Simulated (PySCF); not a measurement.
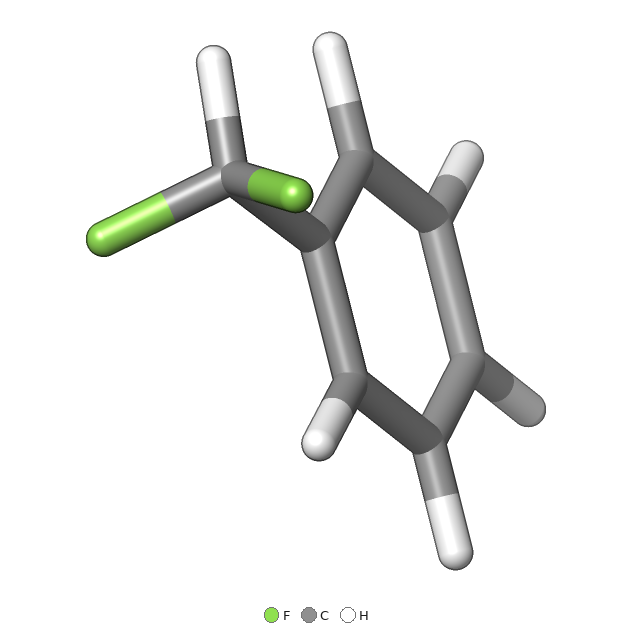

The geometry was computed by an optimisation with GFN2-xTB. No frequency run is at hand to confirm it as a minimum.

Which formula does it have?

C7H6F2, 15 atoms: 7 carbon, 6 hydrogen and 2 fluorine.

What is its SMILES?

FC(F)c1ccccc1

How many bonds of each kind are drawn?

7 C–C, 6 C–H, 2 C–F.

The parts below concern this one geometry. Atoms keep their numbers from picture to picture.

**Shape**

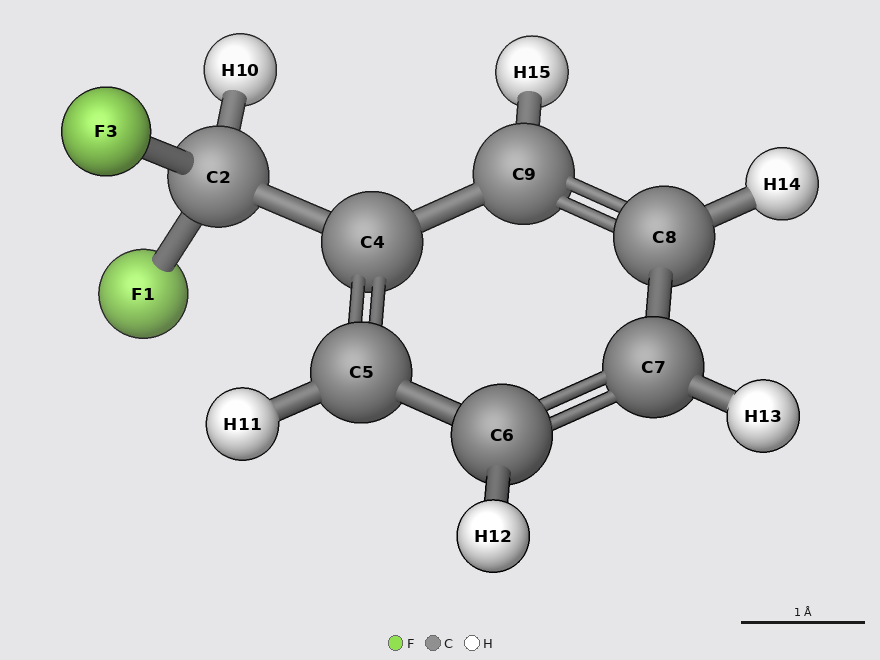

The atoms are numbered. No frequency run is at hand to confirm it as a minimum.

What are the angles F1–C2–C4, C4–C2–H10, C4–C5–C6, C4–C5–H11, C5–C4–C9, C5–C6–H12, C6–C5–H11, C6–C7–H13, C7–C6–H12, C7–C8–C9, C7–C8–H14, C8–C9–H15?

```csv
angle,degrees
F1–C2–C4,111.1
C4–C2–H10,113.3
C4–C5–C6,119.9
C4–C5–H11,119.4
C5–C4–C9,120.1
C5–C6–H12,119.8
C6–C5–H11,120.7
C6–C7–H13,120.0
C7–C6–H12,120.2
C7–C8–C9,120.1
C7–C8–H14,120.1
C8–C9–H15,120.2
```

**Electronic properties**

No frequency run is at hand to confirm it as a minimum. Properties computed with PBE0/pcSseg-1, gas phase (PySCF 2.14.0).

What is the HOMO energy (Kohn–Sham orbital)?

−7.73 eV.

Estimate the dipole moment.

2.45 D.

What is the LUMO energy (Kohn–Sham orbital)?

−0.82 eV.

**Charges**

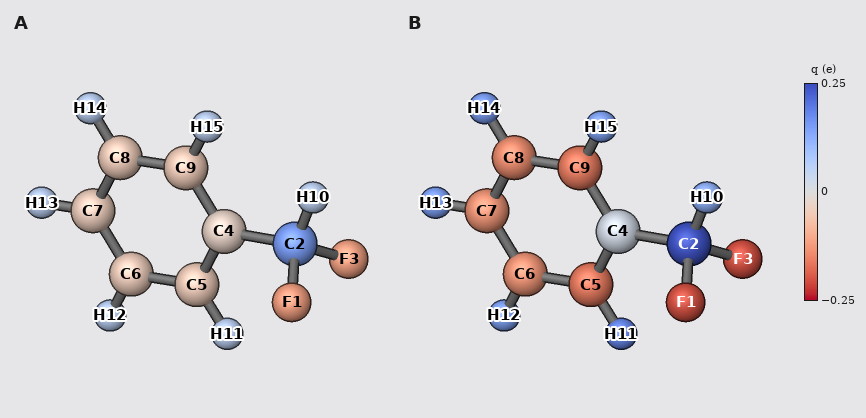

Atomic charges of one calculation by 2 schemes, on one colour scale. No frequency run is at hand to confirm it as a minimum. Method: PBE0/pcSseg-1 (PySCF 2.14.0).

The schemes are ESP-fitted, Hirshfeld. Which panel shows which?

A Hirshfeld, B ESP-fitted.

List the charges (e), one line for each set of equivalent atoms. Atoms whose distances differ by more than 0.02 Å in this geometry are listed apart.

```json
{"atom": "F1", "Hirshfeld": "−0.11", "ESP-fitted": "−0.20"}
{"atom": "C2", "Hirshfeld": "0.15", "ESP-fitted": "0.24"}
{"atom": "F3", "Hirshfeld": "−0.11", "ESP-fitted": "−0.20"}
{"atom": "C4", "Hirshfeld": "−0.03", "ESP-fitted": "0.02"}
{"atom": "C5", "Hirshfeld": "−0.04", "ESP-fitted": "−0.16"}
{"atom": "C6", "Hirshfeld": "−0.04", "ESP-fitted": "−0.13"}
{"atom": "C7", "Hirshfeld": "−0.04", "ESP-fitted": "−0.13"}
{"atom": "C8", "Hirshfeld": "−0.04", "ESP-fitted": "−0.14"}
{"atom": "C9", "Hirshfeld": "−0.04", "ESP-fitted": "−0.15"}
{"atom": "H10", "Hirshfeld": "0.05", "ESP-fitted": "0.11"}
{"atom": "H11", "Hirshfeld": "0.05", "ESP-fitted": "0.17"}
{"atom": "H12", "Hirshfeld": "0.06", "ESP-fitted": "0.14"}
{"atom": "H13", "Hirshfeld": "0.05", "ESP-fitted": "0.14"}
{"atom": "H14", "Hirshfeld": "0.05", "ESP-fitted": "0.14"}
{"atom": "H15", "Hirshfeld": "0.05", "ESP-fitted": "0.13"}
```

**NMR shielding**

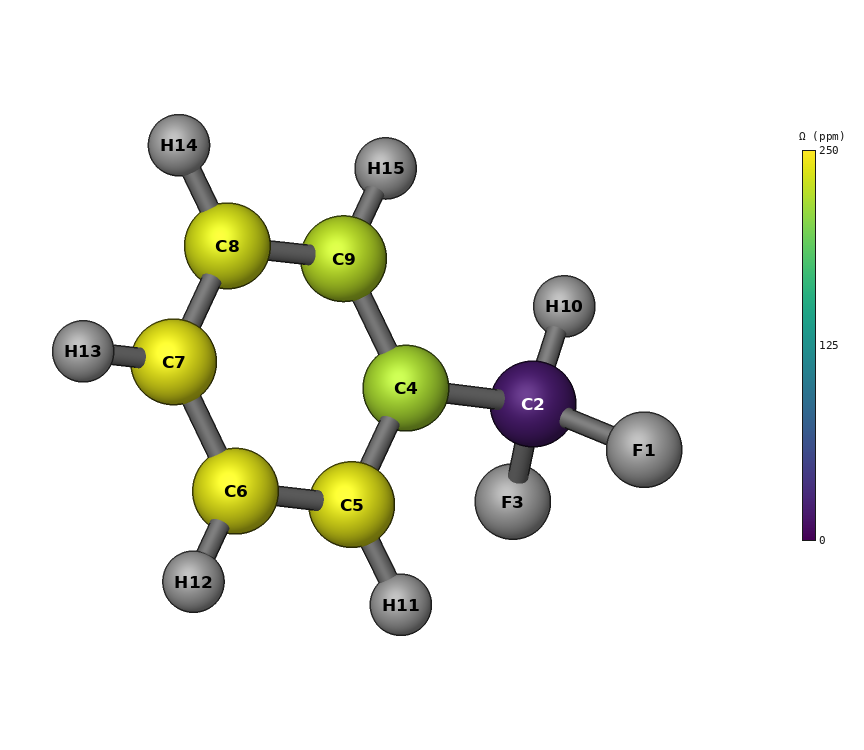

The C atoms are coloured by the span of their shielding tensor. No frequency run is at hand to confirm it as a minimum. Level of theory: GIAO PBE0/pcSseg-1 NMR shielding, non-relativistic, gas phase (PySCF 2.14.0). Principal shieldings σ11 ≤ σ22 ≤ σ33, span Ω = σ33 − σ11, skew κ = 3(σiso − σ22)/Ω.

Give the shielding tensors of the C atoms.

```tsv
atom	σ11	σ22	σ33	σiso	Ω	κ
C2	53.1	68.3	71.0	64.1	17.9	−0.70
C4	−50.6	16.6	167.5	44.5	218.1	0.38
C5	−54.7	30.7	184.3	53.4	239.1	0.29
C6	−59.0	34.9	179.9	52.0	238.9	0.21
C7	−61.0	33.5	178.8	50.4	239.8	0.21
C8	−55.9	37.1	179.2	53.5	235.1	0.21
C9	−51.7	42.2	172.5	54.4	224.1	0.16
```

Shieldings and span in ppm.

**Ring current**

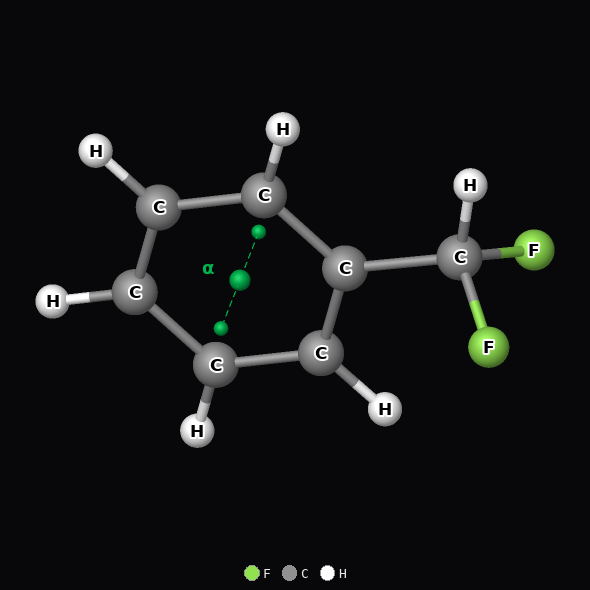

The small points mark where nucleus-independent chemical shifts (NICS) were computed: at the centre of each lettered ring and 1 Å above and below it. No frequency run is at hand to confirm it as a minimum. Method: GIAO PBE0/pcSseg-1 NMR shielding, non-relativistic, gas phase (PySCF 2.14.0).

Give NICS(0), NICS(1) and the out-of-plane component NICS(1)zz for each ring (means of the two sides).

| ring | members | NICS(0) | NICS(1) | NICS(1)zz |
| --- | --- | --- | --- | --- |
| α | C6 | −8.8 | −11.6 | −29.3 |

Values in ppm.

What do the values say about the ring currents?

Ring α: diatropic, as in an aromatic ring. NICS is one index among several.

Run time: the PBE0/pcSseg-1 NMR shielding run behind this (15 atoms in its input) took 25 s of wall time on one thread (processor not recorded).
